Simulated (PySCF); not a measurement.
C9H13F

Input file:

```
{"job": {"kind": "nmr", "xc": "PBE0", "basis": "pcSseg-1"}, "charge": 0, "multiplicity": 1}
C     -1.711062    -0.610116     1.605774
C     -1.376669     0.270522     0.459461
C     -1.973731     0.582915    -0.693549
C     -0.883262     1.513450    -1.139913
C      0.250929     0.813455    -1.920821
C      0.978252     0.506235    -0.599807
C      1.274451    -0.958678    -0.321133
C      1.878771    -1.141693     1.063415
F      1.966758    -2.478809     1.377243
C     -0.183094     1.159415     0.198330
H     -1.080187    -1.499019     1.619500
H     -1.561146    -0.080420     2.546307
H     -2.749545    -0.927740     1.540388
H     -2.874859     0.259829    -1.182241
H     -1.141005     2.526585    -1.430469
H      0.800250     1.473175    -2.587946
H     -0.071783    -0.065712    -2.475205
H      1.894547     1.091560    -0.494637
H      0.352456    -1.538785    -0.386980
H      1.967222    -1.344491    -1.072548
H      1.254496    -0.679510     1.834070
H      2.895511    -0.739796     1.119929
H      0.087946     1.894613     0.950909
```

Run with:

```sh
OMP_NUM_THREADS=1 python probes_run.py task.json out
```

Geometry: GFN2-xTB.

All numbers below come from PySCF 2.14.0, PBE0/pcSseg-1, SCF density, gas phase, non-relativistic.

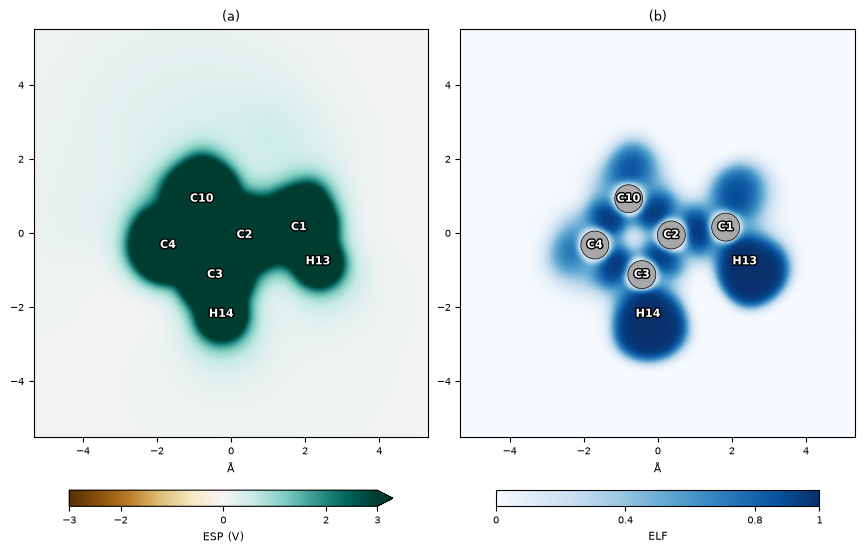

Figure 1. (a) electrostatic potential; (b) ELF on the plane of atoms C4, C3 and H14. Grey discs cover the atomic cores in the ELF map.

### Read the bonding off the picture.

Atoms in the plane: C and H. C–C (1.34 Å): the ELF peaks at about 0.90 between the atoms (a short, multiple covalent bond). C–H (1.07 Å): the ELF climbs to about 1 towards the hydrogen, as it does in any bond to H; a covalent bond by its length. C–C (1.48 Å): the ELF peaks at about 0.95 between the atoms (a covalent bond). C–C (1.51 Å): the ELF peaks at about 0.95 between the atoms; localised, covalent bonding. The potential has no marked negative region in this plane.

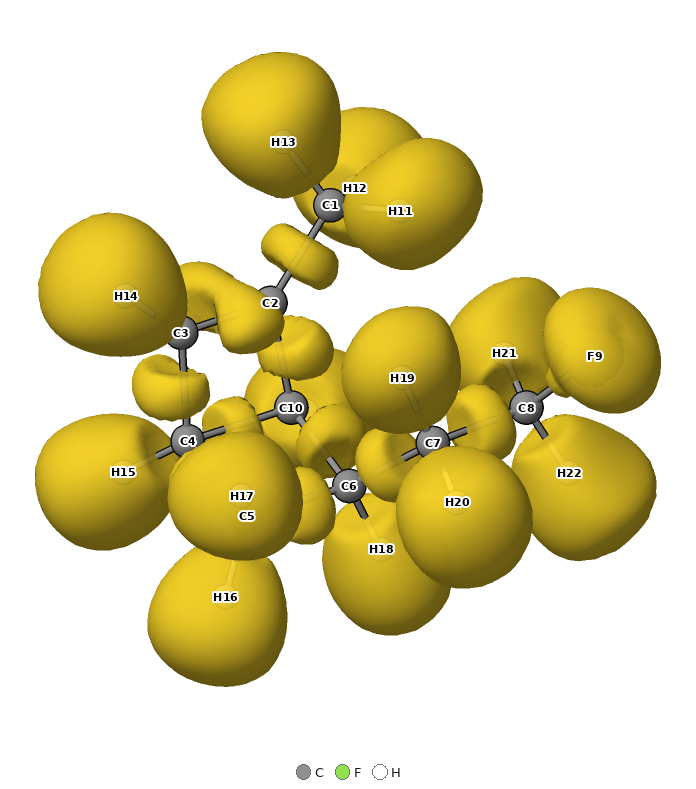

Figure 2. Isosurface of the electron localisation function at 0.75 (yellow), seen at a tilt. Core shells and regions of very low density are left out.

### Describe the localisation domains.

The ELF exceeds this value in ten regions between bonded C–C atoms (shared pairs), 13 regions around hydrogen nuclei and one region on F in which the atom's valence shell and bonds are merged.


 C–F (1.38 Å): the ELF peaks at about 0.85 between the atoms (a polar covalent bond).

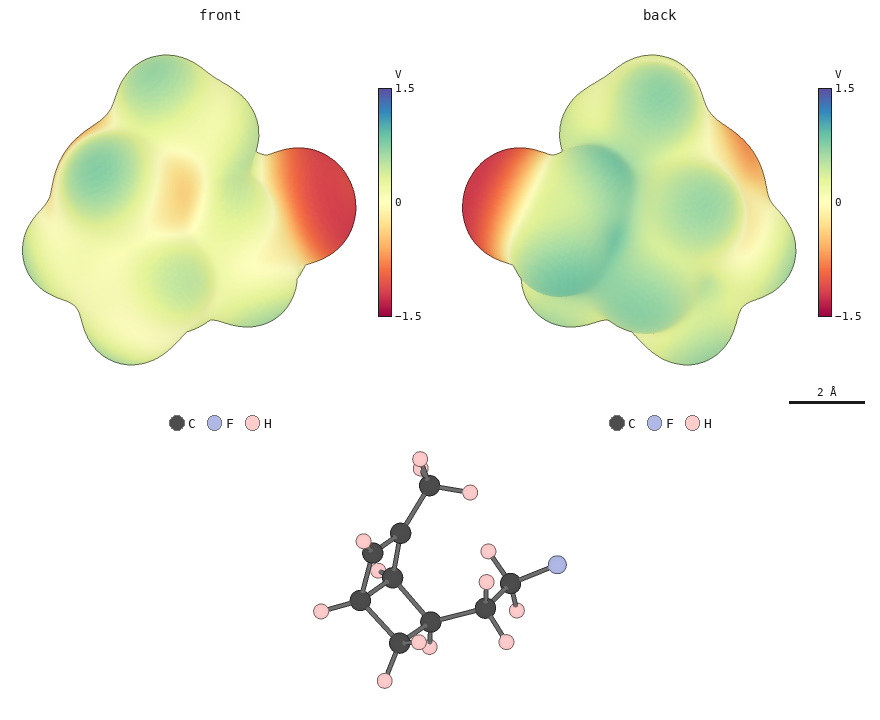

Figure 3. The molecular electrostatic potential painted on the density surface at 0.002 e/bohr³, seen from the front and from behind; the colour scale runs from red (negative) to blue (positive). The bare structure is drawn below in the same view.

### Where is the surface potential most negative and most positive?

The most negative region (about −1.2 V, or −28 kcal/mol for a unit charge) lies over F9, the most positive (about +0.8 V, or +18 kcal/mol for a unit charge) over C8, H21 and H22.

Time and hardware: the PBE0/pcSseg-1 NMR shielding run behind this (23 atoms in its input) took 1.8 min on one thread of Arm Neoverse N1, with a peak memory of 1.1 GiB. The host was shared with other jobs.
